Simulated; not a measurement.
Run report: HfH5, single-point calculation

- system: HfH5 (F-43m, 6 atoms in the cell)
- method: DFT PBE, scalar-relativistic, plane waves, PAW, no spin polarisation

The structure was made by a generator, so it may or may not be a known phase. Figures and captions count atoms from 1; the log counts them from 0 in places.

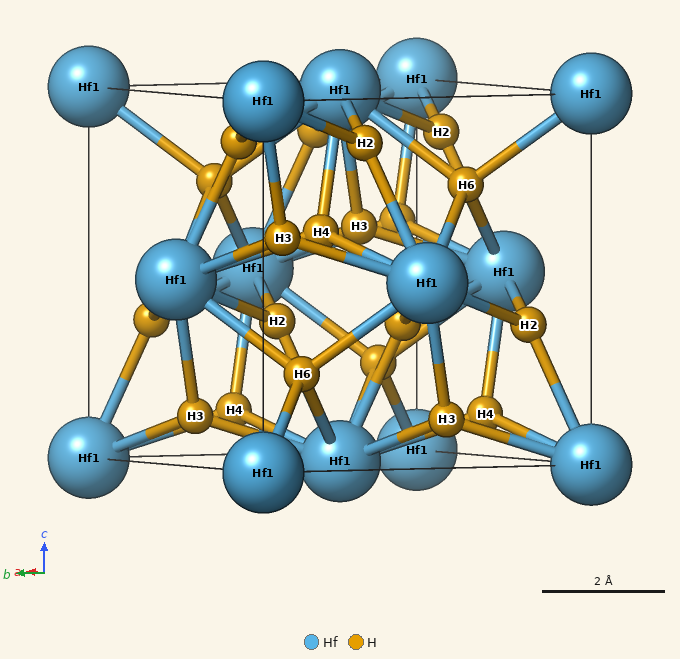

Fig. 1: The input geometry (ball-and-stick view of the cell 4 times as large as that of the calculation, set on its symmetry axes, seen at an oblique angle; atoms are numbered from 1 in the order of the input). An atom can appear more than once, as a periodic image.

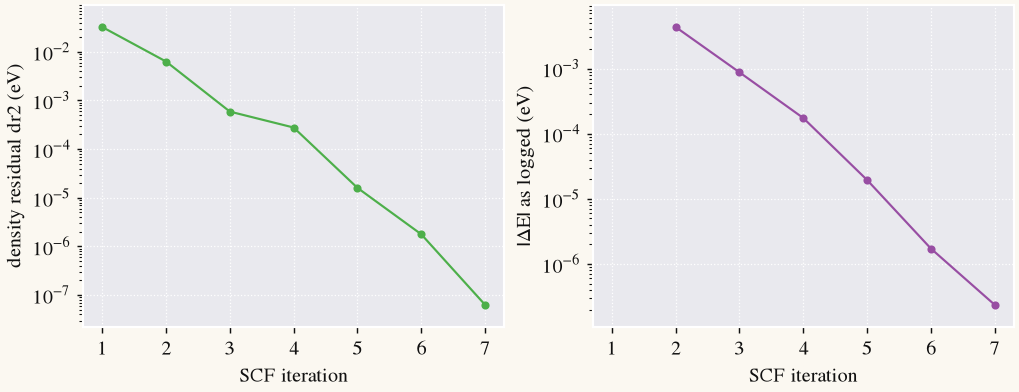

Fig. 2: Convergence of the self-consistent field: density residual dr2 and size of the energy change against the SCF iteration. The residual falls at every step.

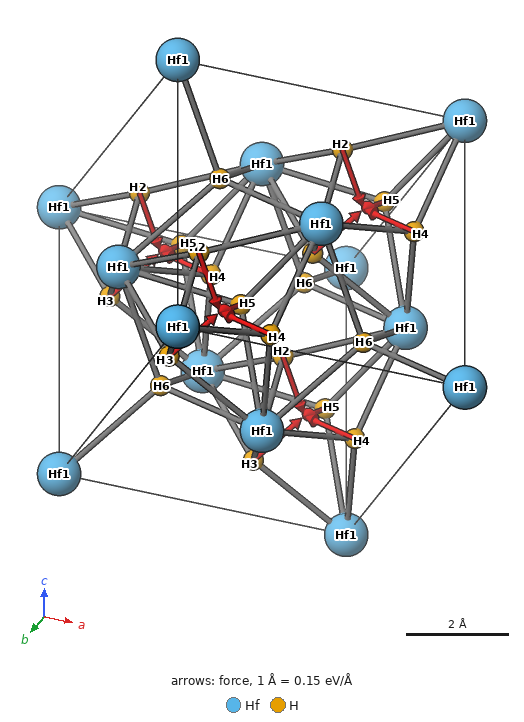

Fig. 3: Forces on the atoms as red arrows (ball-and-stick view of the cell 4 times as large as that of the calculation, set on its symmetry axes, seen at an oblique angle; atoms are numbered from 1 in the order of the input). The largest act on H2, H3, H4, H5 (0.19 eV/Å). The geometry is not a stationary point of this energy.

These pictures come from the run below.

**Input**
```yaml
crystal:
  lattice:
    - [0.0, 3.04980762, 3.04980762]
    - [3.04980762, 0.0, 3.04980762]
    - [3.04980762, 3.04980762, 0.0]
  atoms:
    - { symbol: Hf, position: [0.0, 0.0, 0.0] }
    - { symbol: H, position: [0.125, 0.625, 0.625] }
    - { symbol: H, position: [0.625, 0.625, 0.625] }
    - { symbol: H, position: [0.625, 0.125, 0.625] }
    - { symbol: H, position: [0.625, 0.625, 0.125] }
    - { symbol: H, position: [0.25, 0.25, 0.25] }
basis:
  ecutwfc: 420
kpoints:
  mp_grid: { grid: [6, 6, 6] }
hamiltonian:
  xc: pbe
scf:
  occupations: { method: gaussian, width: 0.1 }
  lower_state_search: "off"
output:
  forces: true
  stress: true
  eigenvalues: true
```

Launch command:
```bash
dft run input.yaml --threads 1 --pin off --max-ram 2560MiB --backend cpu --events-out ev --progress --plain --runs-dir out
```

**What the program printed**
```
Engine: dft, x86_64-unknown-linux-gnu
Pseudopotentials: kind: paw
Pseudopotential: Hf, paw, valence charge 26, recommended cutoff 420 eV (normal), Hf.paw
Pseudopotential: H, paw, valence charge 1, recommended cutoff 420 eV (normal), H.paw
Functional definition: PBE
  parameter kappa = 0.804
  parameter beta = 0.06672455060314922
  exchange = pbe_x(kappa = kappa, mu = beta*pi^2/3)
  correlation = pbe_c(beta = beta)
Crystal: 6 atoms, lattice volume = 56.735 Å³
Basis set: ecut = 420 eV, 1067 PW (Γ), exchange–correlation on 60×60×60 points (8 copies of the dense FFT grid, shifted against one another)
Bands: 22, of which v1, the nominal top of the filled ones, is band 16 counted from 1 (15 counted from 0)
Symmetry: 24 space group operations
Space group: F-43m (ITA 216), of the structure as read, at distance tolerance 3.8e-5 Å
k-points: 16 of 216 (time reversal used)
Non-local potential: Hf, projectors of the file, l = 0: 3, l = 1: 2, l = 2: 2, l = 3: 3
Non-local potential: H, projectors of the file, l = 0: 2, l = 1: 1
PAW form: soft (Blöchl's): semilocal exchange-correlation on the pseudo side does not see the compensation charge
PAW one-centre angular grid: Hf, 590 points (default); XC on 64 Gauss nodes
PAW one-centre angular grid: H, 110 points (default); XC on 64 Gauss nodes
Initial density: superposition of atomic densities (neutral atoms: chi_scale 0, normalization atom), corrected by the library's trained network
Initial wavefunctions: pseudopotential atomic-orbital guess
Functional: x = pbe(κ = 0.804, μ = 0.2195149727645171), c = pbe(β = 0.06672455060314922)
SCF iter   1: F=—  HF=-15796.534864 eV  |F-HF|=—  |Δ(HF+E_count)|=         —  Δρ=6.37e-3  dr2=3.23e-2  ethr=1.77e-3  ⟨swp⟩=3.8  Hψ=1286  notcnv=0
preconditioner: auto → Kerker (q_TF=auto, 2.467 Å⁻¹)  [metal: Δε(μ)=0.063 eV  Ē_g=12.565 eV  σ=0.100 eV  W_gap=0.33  n_scr=14 (ndim 8)  ℏωp=23.6 eV  f_vac=0.000  D(μ)=3.69/eV (n_scr^D=50)]
SCF iter   2: F=—  HF=-15796.530534 eV  |F-HF|=—  |Δ(HF+E_count)|=   4.33e-3  Δρ=2.83e-3  dr2=6.31e-3  ethr=1.04e-4  ⟨swp⟩=1.0  Hψ=480  notcnv=0
SCF iter   3: F=—  HF=-15796.529659 eV  |F-HF|=—  |Δ(HF+E_count)|=   8.75e-4  Δρ=8.15e-4  dr2=5.91e-4  ethr=2.04e-5  ⟨swp⟩=2.2  Hψ=506  notcnv=0
SCF iter   4: F=—  HF=-15796.529485 eV  |F-HF|=—  |Δ(HF+E_count)|=   1.74e-4  Δρ=5.88e-4  dr2=2.78e-4  ethr=1.91e-6  ⟨swp⟩=2.0  Hψ=564  notcnv=0
SCF iter   5: F=—  HF=-15796.529466 eV  |F-HF|=—  |Δ(HF+E_count)|=   1.95e-5  Δρ=1.15e-4  dr2=1.60e-5  ethr=8.97e-7  ⟨swp⟩=2.0  Hψ=407  notcnv=0
SCF iter   6: F=—  HF=-15796.529467 eV  |F-HF|=—  |Δ(HF+E_count)|=   1.73e-6  Δρ=4.85e-5  dr2=1.78e-6  ethr=5.16e-8  ⟨swp⟩=2.1  Hψ=490  notcnv=0
SCF iter   7: F=-15796.529467 eV  HF=-15796.529467 eV  |F-HF|=1.25e-8  |Δ(HF+E_count)|=   2.37e-7  Δρ=9.66e-6  dr2=6.33e-8  ethr=3.23e-10  ⟨swp⟩=6.0  Hψ=1531  notcnv=0
SCF 1 converged in 7 iterations: F = -15796.529467 eV  dr2 = 6.33e-8
  greatest PAW one-centre occupation: 0.999 electrons in one spin orbital (limit 2), on the Hf atom at site 0 (counted from 0), in its partial waves of l = 3
SCF converged after 7 iterations
Free energy (F): -15796.529467 eV
Harris-Foulkes:  -15796.529467 eV  (|F-HF|=1.25e-8)
Internal energy: -15796.512193 eV  (E = F + TS)
E sigma→0 (E₀):  -15796.520830 eV
Entropy (-TS):   -0.017274 eV (-2.879 meV/atom)
Fermi energy:    7.032278 eV
--- Per-component energies (eV) ---
  E_band       = -318.824483
  E_kinetic    = 463.912800
  E_local      = -6947.564008  (includes V_loc(G=0)·N_el)
  E_nonlocal   = -1240.625910
  E_hartree    = 3142.168227
  E_xc         = -334.346782
  E_vxc        = -310.542053  (∫ρ·V_xc dr)
  E_paw        = -6924.504334  (= ΣΔE_a)
  E_vpaw       = 1431.652017  (= ΣTr[D̂ρ^β])
  E_aug_tail   = -0.004948  (compensation charges beyond the density's cutoff)
  E_ewald      = -3955.547238
  E_smearing   = -0.017274  (= −TS)
  E_closure    = -0.000000  (closes the sum)
  Σ components = -15796.529467   (vs F -15796.529467, Δ=0.00e0)
--- Forces (eV/Å), atoms counted from 1 ---
  atom   1  Hf    -0.00000000     0.00000000    -0.00000000
  atom   2  H      0.11144558    -0.11144558    -0.11144558
  atom   3  H      0.11144558     0.11144558     0.11144558
  atom   4  H     -0.11144558     0.11144558    -0.11144558
  atom   5  H     -0.11144558    -0.11144558     0.11144558
  atom   6  H     -0.00000000    -0.00000000     0.00000000
  max |Σ_I F_I| component: 5.55e-17 eV/Å
--- Stress (GPa, compression-positive) ---
      -27.933608       0.000000      -0.000000
        0.000000     -27.933608       0.000000
       -0.000000       0.000000     -27.933608
  P = ⅓ Tr σ = -27.9336 GPa (-279.336 kbar)
--- Band table (eV; the first three rows and the last of 16) ---
  k-point 0: bands = ["-56.5334", "-24.9886", "-24.9886", "-24.9886", "-6.5475", "-6.5362", "-6.5362", "-6.5362", "-6.5357", "-6.5357", "-6.5357", "-1.2882", "6.2269", "6.2269", "6.2269", "6.7438", "8.4072", "8.4072", "9.8389", "9.8389", "9.8389", "14.7867"]
  k-point 1: bands = ["-56.5333", "-24.9949", "-24.9895", "-24.9895", "-6.5467", "-6.5367", "-6.5367", "-6.5363", "-6.5357", "-6.5354", "-6.5354", "-0.9293", "4.9739", "6.1502", "6.1502", "7.1748", "8.1664", "8.1664", "10.1658", "10.6009", "10.6009", "14.0070"]
  k-point 2: bands = ["-56.5330", "-25.0075", "-24.9913", "-24.9913", "-6.5450", "-6.5386", "-6.5386", "-6.5364", "-6.5356", "-6.5339", "-6.5339", "0.0839", "3.3201", "5.8503", "5.8503", "6.9907", "8.5418", "8.5418", "9.9501", "11.2555", "11.2555", "13.3415"]
  k-point 15: bands = ["-56.5328", "-25.0089", "-25.0017", "-24.9982", "-6.5427", "-6.5394", "-6.5388", "-6.5387", "-6.5341", "-6.5337", "-6.5337", "2.4464", "2.5004", "3.4469", "5.2900", "7.1441", "8.9361", "9.3177", "9.4741", "10.3623", "11.3170", "12.2921"]
```

**Key numbers**

- outcome: converged
- space group (tolerance 0.01 Å): F-43m (216)
- electrons treated: 31
- free energy: −15796.5295 eV
- Fermi energy: 7.032 eV
- gap on the k-point mesh: none (metallic)
- pressure: −27.93 GPa
- largest force (length of the vector): 0.193 eV/Å
- hardware: 1 thread of Intel Xeon @ 2.50GHz (Skylake/Cascade Lake), 189 GiB of memory available, shared host
- wall time: 3.5 s
- peak memory: 0.34 GiB

**Notes**

Spin–orbit coupling is left out, which matters for Hf. The cell is under a tension of 28 GPa at this level, so it is not at its equilibrium volume.
